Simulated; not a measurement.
# Band gap of Ge7H2 (hydrogen-terminated (110) film, 7 layers) from density functionals to GW, part 2 of 2

Wanted: a ladder of band gaps for Ge7H2 (hydrogen-terminated (110) film, 7 layers), from density functionals to G0W0.

Density functionals, hybrids and G0W0, plane waves, PAW. Known limits of the many-body steps: finite bands, screening cutoff and k mesh; no spin-orbit coupling in G0W0.

So far. Step 3 (PBEsol+SOC on the 6×4×1 mesh): Over mesh and listed points the gap is 0.464 eV, from k = Γ to k = (0.000, 0.500, 0.000). The least direct gap found is 0.840 eV, at k = Γ. PBEsol+SOC against PBEsol: 0.464 − 0.483 = −0.019 eV, with the same mesh, set of files (read in its fully relativistic form for the spin-orbit run) and cutoff, and both edges at the same k points.

## Step 5: G0W0@PBEsol, 4×4×1 mesh, 1742 empty bands, screening to 75 eV, PAW set soft_1 files

G0W0 replaces the xc potential by a self-energy built once from the orbitals of the start. Levels are corrected in the window of bands that the input names, at points of the mesh.

This step: G0W0 on PBEsol, plane waves, PAW; PAW set soft_1.

Input file input.yaml:

```yaml
crystal:
  lattice:
    - [4.000810168, 0.0, 0.0]
    - [0.0, 5.658, 0.0]
    - [0.0, 0.0, 52.2]
  atoms:
    - { symbol: Ge, position: [0.0, 0.002935227, 0.3854004687] }
    - { symbol: Ge, position: [0.0, 0.7500073154, 0.423252716] }
    - { symbol: Ge, position: [0.5, 0.4999926846, 0.423252716] }
    - { symbol: Ge, position: [0.5, 0.247064773, 0.3854004687] }
    - { symbol: Ge, position: [0.0, -0.0002189843, 0.4615857768] }
    - { symbol: Ge, position: [0.0, 0.7502259622, 0.5] }
    - { symbol: Ge, position: [0.5, 0.4997740378, 0.5] }
    - { symbol: Ge, position: [0.5, 0.2502189843, 0.4615857768] }
    - { symbol: Ge, position: [0.0, -0.0002189843, 0.5384142232] }
    - { symbol: Ge, position: [0.0, 0.7500073154, 0.576747284] }
    - { symbol: Ge, position: [0.5, 0.4999926846, 0.576747284] }
    - { symbol: Ge, position: [0.5, 0.2502189843, 0.5384142232] }
    - { symbol: Ge, position: [0.0, 0.002935227, 0.6145995313] }
    - { symbol: Ge, position: [0.5, 0.247064773, 0.6145995313] }
    - { symbol: H, position: [0.0, 0.8436491525, 0.3611881682] }
    - { symbol: H, position: [0.5, 0.4063508475, 0.3611881682] }
    - { symbol: H, position: [0.0, 0.8436491525, 0.6388118318] }
    - { symbol: H, position: [0.5, 0.4063508475, 0.6388118318] }
  periodic: [true, true, false]
kpoints:
  mp_grid: { grid: [4, 4, 1] }
hamiltonian:
  xc: pbesol
  pseudopotentials: { kind: paw, paw: { folder: soft_1 }, xc_functional: pbe }
scf:
  occupations: { method: fixed }
  convergence: { dr2_threshold: 1.0e-10 }
gw:
  n_empty_bands: 1742
  ecut_chi: 75.0
  qp_bands: [v4, c4]
  qp_kpoints: band_edges
  screening: { model: contour_deformation }
```

Run with:

```bash
$ dft run input.yaml --threads 3 --pin off --max-ram 92160MiB --backend cuda --events-out ev --progress --plain --runs-dir out --devices 1 --max-vram 13GiB
```

Numbers of over 12 decimals in the logs are rounded to 6 here.

Log:

```text
GPUs: using 1 of 1 available (devices: 1).
[...]
GPU FFT provider: cuFFT
GPU libraries: cuBLAS 13.8.2, cuFFT 12.4.0, cuSOLVER 12.3.4
Crystal: 18 atoms, lattice volume = 1181.630 Å³
Basis set: ecut = 420 eV, 23197 PW (Γ)
Bands: 120, of which v1, the nominal top of the filled ones, is band 100 counted from 1 (99 counted from 0)
Symmetry: 8 space group operations
[...]
k-points: 9 of 16
[...]
0   104     -2.7996    -6.9812    -3.5947   -10.7237  0.7464    -2.6506    -2.6517  root
[...]
8   101     -3.2759   -10.0173    -3.3553   -13.7085  0.7411    -2.9341    -2.9400  root
     8   102     -3.2759   -10.0173    -3.3553   -13.7085  0.7411    -2.9341    -2.9400  root
     8   103     -1.9930    -9.2065    -3.8788   -13.5000  0.7372    -1.5651    -1.5782  root
     8   104     -1.9930    -9.2065    -3.8788   -13.5000  0.7372    -1.5651    -1.5782  root
[key lines of the parts left out:]
SCF converged after 13 iterations
Free energy (F): -59610.196381 eV
Fermi energy:    -4.177675 eV
```

Elapsed: 4 min, on 1 × NVIDIA H100 80GB HBM3 (shared by 6 runs) with 3 threads of AMD EPYC 7R13 (Zen 3), shared host; peak memory 12 GiB.

This step gave:

- bands summed: 1842
- plane waves in the screening matrix: 1695
- G0W0 gap over the corrected points: 1.122 eV
- k of the valence top: 0, 0, 0
- k of the conduction bottom: 0, -0.5, 0
- starting gap on the mesh: 0.4747 eV
- Z at the valence top: 0.7368
- Z at the conduction bottom: 0.7425
- least direct G0W0 gap over the corrected points: 1.386 eV

Over 5 of 9 irreducible mesh points the G0W0 gap is 1.122 eV, from k = Γ to k = (0.000, -0.500, 0.000). The PBEsol gap of this run on the mesh is 0.475 eV. The two states that bound the G0W0 gap lie that far apart at the start, so the correction of the gap is 1.122 − 0.475 = +0.647 eV. The program's warnings for this run: subspace factor gpu capped.

## Step 6: Gap and time by level

Each gap is the least one over the points named; times are wall times on shared hosts, not benchmarks. A G0W0 time includes the run's own self-consistent start. Runs with listed points see these and the mesh alone, so an edge that moves elsewhere is missed. Rows marked * are further runs, not shown as steps, whose inputs differ from the G0W0 step on the same start in the columns given; solver thresholds can differ too. Symmetry makes (0.000, 0.500, 0.000) and (0.000, -0.500, 0.000) one point.

```csv
level,mesh,"files, cutoff","bands summed, screening",points,gap (eV),valence top,conduction bottom,least direct gap (eV),time
PBEsol,6×4×1,"soft_1 PAW, 420 eV",-,mesh and path,0.483,Γ,"(0.000, 0.500, 0.000)",0.858,15 s
PBEsol+SOC,6×4×1,"soft_1 PAW, 420 eV",-,mesh and listed points,0.464,Γ,"(0.000, 0.500, 0.000)",0.840,22 s
HSE06,6×4×1,"soft_1 PAW, 420 eV",-,mesh and listed points,1.187,Γ,"(0.000, 0.500, 0.000)",1.479,4.5 min
G0W0@PBEsol*,4×4×1,"soft_1 PAW, 420 eV","804, 41 eV",5 of 9 irreducible mesh points,1.023,Γ,"(0.000, -0.500, 0.000)",1.227,84 s
G0W0@PBEsol,4×4×1,"soft_1 PAW, 420 eV","1842, 75 eV",5 of 9 irreducible mesh points,1.122,Γ,"(0.000, -0.500, 0.000)",1.386,4 min
```

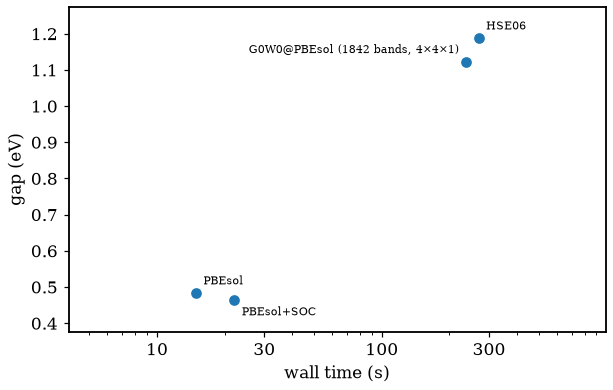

Gap against wall time for the runs shown as steps.

## Step 7: Results

| Quantity | Value |
| --- | --- |
| PBEsol, over mesh and path | 0.483 eV |
| PBEsol+SOC, over mesh and listed points | 0.464 eV |
| HSE06, over mesh and listed points | 1.187 eV |
| G0W0@PBEsol (1842 bands, 4×4×1), over 5 of 9 irreducible mesh points | 1.122 eV |
| known limits | finite bands, screening cutoff and k mesh; no spin-orbit coupling in G0W0 |

In words: The rows run from 0.464 eV (PBEsol+SOC) to 1.187 eV (HSE06). They differ in mesh, bands and screening cutoff of G0W0 and the points over which the gap was sought as well as in level, so only pairs that share these are like for like. PBEsol+SOC against PBEsol: 0.464 − 0.483 = −0.019 eV, with the same mesh, set of files (read in its fully relativistic form for the spin-orbit run) and cutoff, and both edges at the same k points. The spin-orbit run sees mesh and listed points alone, so its gap is an upper bound: the coupling can move an edge off these points, and the change over the zone, its sign included where it is small, is not known. HSE06 against PBEsol: 1.187 − 0.483 = +0.704 eV, with the same mesh, files and cutoff, and both edges at the same k points. G0W0@PBEsol (1842 bands, 4×4×1) moves the gap of its own start on the mesh by 1.122 − 0.475 = +0.647 eV, between the same two levels. Both edges that PBEsol shows over mesh and path lie at k points where levels were corrected. Levels at other points were not corrected, so a lower G0W0 gap elsewhere in the zone is not ruled out. What spin-orbit coupling does to the G0W0 levels was not computed, so no sum with the G0W0 gap is formed. For G0W0@PBEsol: from 804 bands and 41 eV to 1842 bands and 75 eV the gap moves by 1.122 − 1.023 = +0.099 eV; bands and screening cutoff rise together, so their parts are not told apart. Two runs can't test a law of convergence, so the limit is not known. For G0W0@PBEsol (1842 bands, 4×4×1): the program's warnings for this run: subspace factor gpu capped. For the further run with 804 bands on the 4×4×1 mesh, the program warns: eigensolver not converged. The G0W0 runs are scalar-relativistic. No pair of G0W0 runs that differ in the mesh alone is shown (4×4×1 is a supercell whose nearest images lie 16 Å apart), so the error from the mesh is not known here. G0W0 is shown with one set of atomic data (soft_1 PAW), so the error from the files is not known here. Failed or unusable runs of this series, left out of the table: G0W0@HSE06 (4×4×1 mesh, soft_1 PAW files, 420 eV, 809 empty bands) reached its time limit after 18 min.

[Paths, hosts, dates, memory and timing lines, banners, echoed tables and standing remarks are left out of the program output.]

[Logs are printed without paths, hosts, clocks, repeated set-up lines and the standing remarks that a program may print on its own settings, such as how far it seeks lower states.]

[Runs of the session that timed out or met a known fault of the program may be left out.]

[Cells called generated may have been cut or substituted from an entry of the Crystallography Open Database or the Materials Project.]

[Hosts, paths, dates, database ids (printed as entryN), source tags and the programs' standing remarks are cut or masked in the printed files.]
